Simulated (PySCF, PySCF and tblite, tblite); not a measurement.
# C6H10O: conformers and averaged spectra, part 2 of 2

PySCF and tblite. Atoms count from 0. Earlier steps stand in the parts before.

## (6) Couplings, conformer 2: B3LYP/6-31G*+pcJ-1

Job settings and geometry (Å):

```
{"job": {"xc": "B3LYP", "basis": {"default": "6-31G*", "H": "pcJ-1"}, "nuclei": ["H", "F", "P", "Si", "B"], "kind": "j"}, "charge": 0, "multiplicity": 1}
C      2.395234     0.429123     1.064100
O      1.384600     1.228667     0.501138
C      0.259427     0.608985     0.044814
C     -0.793862     1.256302    -0.442787
C     -1.854336     0.312161    -0.922793
C     -1.404985    -1.049447    -0.364439
C      0.082828    -0.887422    -0.017920
H      3.211385     1.109470     1.303867
H      2.754957    -0.329685     0.362055
H      2.059578    -0.062214     1.983724
H     -0.886471     2.322547    -0.528102
H     -1.889296     0.303037    -2.016621
H     -2.847051     0.592158    -0.566675
H     -1.967439    -1.275511     0.541843
H     -1.571364    -1.859225    -1.072931
H      0.336382    -1.381280     0.921226
H      0.723416    -1.305636    -0.800409
```

Log:

```text
coarse grid: 13808 points
cycle   1  E = -309.8248550527  dE =  9.322e-01  |g| = 6.234e-01  |ddm| = 3.550e+00
cycle   2  E = -309.7657351308  dE =  5.912e-02  |g| = 8.308e-01  |ddm| = 1.326e+00
cycle   3  E = -309.9123871134  dE = -1.467e-01  |g| = 9.059e-02  |ddm| = 7.912e-01
cycle   4  E = -309.9138033982  dE = -1.416e-03  |g| = 3.825e-02  |ddm| = 9.559e-02
cycle   5  E = -309.9141376177  dE = -3.342e-04  |g| = 6.613e-03  |ddm| = 3.989e-02
cycle   6  E = -309.9141453386  dE = -7.721e-06  |g| = 3.160e-03  |ddm| = 8.928e-03
final grid: 132176 points
cycle   7  E = -309.8580798747  dE = -4.019e-05  |g| = 9.777e-03  |ddm| = 2.996e-02
cycle   8  E = -309.8580407118  dE =  3.916e-05  |g| = 1.623e-02  |ddm| = 2.273e-02
cycle   9  E = -309.8581025942  dE = -6.188e-05  |g| = 2.129e-03  |ddm| = 1.514e-02
cycle  10  E = -309.8581036948  dE = -1.101e-06  |g| = 2.679e-04  |ddm| = 2.162e-03
cycle  11  E = -309.8581037089  dE = -1.404e-08  |g| = 1.310e-04  |ddm| = 3.808e-04
cycle  12  E = -309.8581037125  dE = -3.655e-09  |g| = 3.874e-05  |ddm| = 1.387e-04
cycle  13  E = -309.8581037128  dE = -3.027e-10  |g| = 7.577e-06  |ddm| = 3.291e-05
converged SCF energy = -309.8581037128

Indirect spin-spin couplings (Hz)
  i      j    bonds     total        FC       PSO       DSO        SD
  7 H    8 H    2    -12.541   -11.947     1.952    -2.546         -
  7 H    9 H    2    -12.490   -11.904     1.965    -2.551         -
  7 H   10 H    5     -0.286     0.028     0.644    -0.959         -
  7 H   11 H    6     -0.368    -0.051     0.674    -0.991         -
  7 H   12 H    6     -0.279     0.051     0.713    -1.044         -
  7 H   13 H    6     -0.314    -0.002     0.701    -1.013         -
  7 H   14 H    6     -0.353    -0.021     0.772    -1.104         -
  7 H   16 H    5     -0.277     0.079     0.770    -1.126         -
  8 H    9 H    2     -8.802    -8.288     1.860    -2.375         -
  8 H   10 H    5     -0.728    -0.293     0.857    -1.291         -
  8 H   11 H    6      0.301     0.502     0.399    -0.599         -
  8 H   12 H    6      0.195     0.528     0.725    -1.058         -
  8 H   13 H    6     -0.229    -0.027     0.540    -0.743         -
  8 H   15 H    5      0.525     0.186    -0.678     1.017         -
  8 H   16 H    5      0.152    -0.447    -1.355     1.954         -
  9 H   10 H    5     -0.832    -0.437     0.776    -1.172         -
  9 H   11 H    6      0.582     0.905     0.702    -1.025         -
  9 H   14 H    6     -0.247    -0.029     0.560    -0.778         -
  9 H   15 H    5      0.244    -0.442    -1.567     2.253         -
  9 H   16 H    5     -0.678    -0.584     0.271    -0.365         -
 10 H   11 H    3      2.469     2.749     0.756    -1.036         -
 10 H   12 H    3      3.520     3.646     0.519    -0.646         -
 10 H   13 H    4     -0.728    -0.198     1.069    -1.598         -
 10 H   14 H    4     -0.242     0.386     1.337    -1.965         -
 10 H   15 H    4     -2.232    -1.550     1.279    -1.962         -
 10 H   16 H    4     -3.786    -3.144     1.164    -1.806         -
 11 H   12 H    2    -15.689   -15.404     1.923    -2.208         -
 11 H   13 H    3      8.998     9.781     1.658    -2.441         -
 11 H   14 H    3      9.836     9.674    -0.119     0.281         -
 11 H   15 H    4      3.204     3.803     1.318    -1.916         -
 11 H   16 H    4      4.891     5.001     0.116    -0.226         -
 12 H   13 H    3     11.281    11.089    -0.212     0.404         -
 12 H   14 H    3      0.428     0.921     1.071    -1.565         -
 12 H   15 H    4     -0.215     0.251     1.007    -1.472         -
 12 H   16 H    4      3.131     3.733     1.328    -1.930         -
 13 H   14 H    2    -13.368   -13.020     1.901    -2.249         -
 13 H   15 H    3     11.666    11.431    -0.325     0.560         -
 13 H   16 H    3      9.495    10.255     1.609    -2.369         -
 14 H   15 H    3      0.595     1.049     0.982    -1.437         -
 14 H   16 H    3     10.234    10.045    -0.199     0.388         -
 15 H   16 H    2    -15.789   -15.621     1.727    -1.895         -
```

Run time: 44 s. Hardware: 1 thread of Arm Neoverse N1, shared host; peak memory 0.94 GiB.

Key values: HOMO -5.42 eV, LUMO 1.24 eV; dipole 1.68 D.

## (7) Boltzmann average: properties at PBE0/pcSseg-1

Job settings and geometry (Å):

```
{"job": {"study": "conf", "smiles": "COC1=CCCC1", "search": {"seed": 4581, "n_embed": 90, "ff_keep": 18, "window": 3.0, "nmax": 10, "temps": [200, 250, 298.15, 350, 400], "t_ref": 298.15, "order": 0.0005}, "level": {"nmr": {"xc": "PBE0", "basis": "pcSseg-1"}, "j": {"xc": "B3LYP", "basis": {"default": "6-31G*", "H": "pcJ-1"}, "nuclei": ["H", "F", "P", "Si", "B"]}}, "kind": "conf"}, "charge": 0, "multiplicity": 1}
C      2.544455    -0.827919    -0.331478
O      1.802171    -0.085389     0.604628
C      0.477161     0.057219     0.345758
C     -0.265670    -0.388914    -0.660982
C     -1.694600     0.051317    -0.516775
C     -1.772719     0.558589     0.933592
C     -0.323431     0.867540     1.330892
H      2.168575    -1.853380    -0.408876
H      3.569969    -0.841135     0.033783
H      2.512499    -0.361738    -1.321647
H      0.058523    -0.965441    -1.508150
H     -2.397035    -0.762325    -0.705079
H     -1.919848     0.850838    -1.229776
H     -2.421294     1.427076     1.032685
H     -2.166273    -0.231347     1.573973
H     -0.085577     1.927329     1.210810
H     -0.093904     0.589713     2.359058
```

Log:

```text
conformer  sym    E(xTB)   E(DFT)   G(298.15 K)  weight  dipole/D
    1     C1      0.000    0.000    0.000   0.9992    0.882
    2     C1      2.518    4.518    4.261   0.0008    1.867

mean shielding (ppm) by class
class atoms           200 K      250 K   298.15 K      350 K      400 K
  0 C  0            129.173    129.173    129.173    129.174    129.175
  1 O  1            226.234    226.237    226.247    226.271    226.314
  2 C  2             17.247     17.248      17.25     17.256     17.266
  3 C  3             89.951     89.949     89.945     89.934     89.915
  4 C  4            153.238    153.238    153.238     153.24    153.242
  5 C  5            162.375    162.375    162.376    162.376    162.376
  6 C  6            150.132    150.133    150.136    150.144    150.157
  7 H  7,8,9         27.977     27.977     27.977     27.977     27.977
  8 H  10            27.371     27.371     27.371     27.371      27.37
  9 H  11,12         29.197     29.197     29.197     29.197     29.197
 10 H  13,14          29.85      29.85      29.85      29.85     29.849
 11 H  15,16         29.246     29.246     29.246     29.246     29.246
```

Run time: 2.6 min. Hardware: 1 thread of Arm Neoverse N1, shared host. This counts the runs that the step sums up.

The search (ETKDG, MMFF94s, GFN2-xTB) embedded 90 structures, kept 2 distinct ones after the force field and 2 after xTB; 2 were carried on (window 3.0 kcal/mol at the search's own energies). Energies: PBE0/pcSseg-1 with D3(BJ).

The conformers at 298 K:

```tsv
no.	group	mirror pair	ΔE xTB	ΔE DFT	ΔG	weight (%)	μ (D)	C0–O1–C2–C6 (°)	A, B, C (GHz)
1	C1	yes	0.00	0.00	0.00	99.9	0.88	-179	6.27, 1.87, 1.50
2	C1	yes	2.52	4.52	4.26	0.1	1.87	-6	6.23, 1.88, 1.51
```

Energies in kcal/mol. ΔG holds xTB vibrations and rotation, symmetry numbers and mirror pairs.

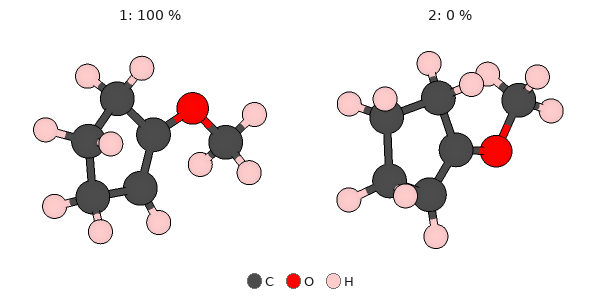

The conformers with their weights.

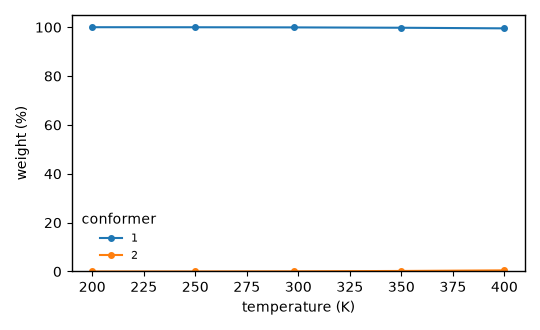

Weights against temperature.

How the weights hang on the way they are made:

```tsv
scheme	1	2	mean μ (D)
DFT free energy	100	0	0.88
DFT energy, symmetry counted	100	0	0.88
DFT energy alone	100	0	0.88
xTB energy, symmetry counted	99	1	0.90
xTB free energy	98	2	0.90
lowest conformer only	100	0	0.88
equal weights	50	50	1.38
conformers found from three starts alone	100	0	0.88
```

Shifts against references run at the same level (13C TMS 186.9, 17O H2O 336.1, 1H TMS 31.72 ppm of shielding), by class of atoms, at 298 K:

```tsv
atoms	environment	no. 1	no. 2	average
C2	alkene carbon bearing oxygen	169.7	165.8	169.7
C3	β carbon of an enol-ether or enamine type C=C	97.0	104.6	97.0
C0	methyl carbon bonded to O	57.8	57.3	57.8
C6	allylic sp3 CH2	36.8	31.3	36.8
C4	allylic sp3 CH2	33.7	32.7	33.7
C5	sp3 CH2 in a ring	24.6	24.3	24.5
H10	hydrogen on a β carbon of an enol-ether or enamine type C=C	4.35	4.74	4.35
H7, H8, H9	hydrogen on a methyl carbon bonded to O	3.74	3.78	3.74
H11, H12	hydrogen on an allylic sp3 CH2	2.52	2.51	2.52
H15, H16	hydrogen on an allylic sp3 CH2	2.47	2.57	2.47
H13, H14	hydrogen on an sp3 CH2 in a ring	1.87	1.93	1.87
O1	ether oxygen	109.8	92.8	109.8
```

Couplings (Hz, B3LYP/6-31G*+pcJ-1; one pair named for each class), from conformers that hold 100 % of the weight:

```tsv
pair	bonds	no. 1	no. 2	average
H15–H16	2	-16.0	-15.8	-16.0
H11–H12	2	-15.2	-15.7	-15.2
H13–H14	2	-13.1	-13.4	-13.1
H7–H8	2	-11.2	-11.3	-11.2
H13–H15	3	10.6	10.9	10.6
H11–H14	3	10.0	10.6	10.0
H13–H16	3	5.4	5.0	5.4
H11–H13	3	4.8	4.7	4.8
H10–H11	3	2.9	3.0	2.9
H10–H15	4	-2.6	-3.0	-2.6
H11–H15	4	2.2	3.2	2.2
H11–H16	4	1.7	2.3	1.7
H10–H13	4	-0.5	-0.5	-0.5
```

Effective distances for nuclear Overhauser effects, ⟨r⁻⁶⟩^(−1/6) over all pairs of two classes (Å): H11···H13 2.54; H13···H15 2.55; H10···H11 2.64; H7···H10 2.70; H11···H15 3.70; H7···H15 4.50.

## (8) Outcome

The summary covers parts 1 to 2.

| quantity | value |
| --- | --- |
| conformers | 2; the first in weight is no. 1 (C1), 100 % at 298 K |
| root-mean-square dipole | 0.88 D |
| averaged 13C shifts (PBE0/pcSseg-1) | 169.7, 97.0, 57.8, 36.8, 33.7, 24.5 ppm |
| averaged 1H shifts (PBE0/pcSseg-1) | 4.35, 3.74, 2.52, 2.47, 1.87 ppm |

Conformer 1 leads with 100 % at 298 K, and its share goes from 100 % at 200 K to 100 % at 400 K.
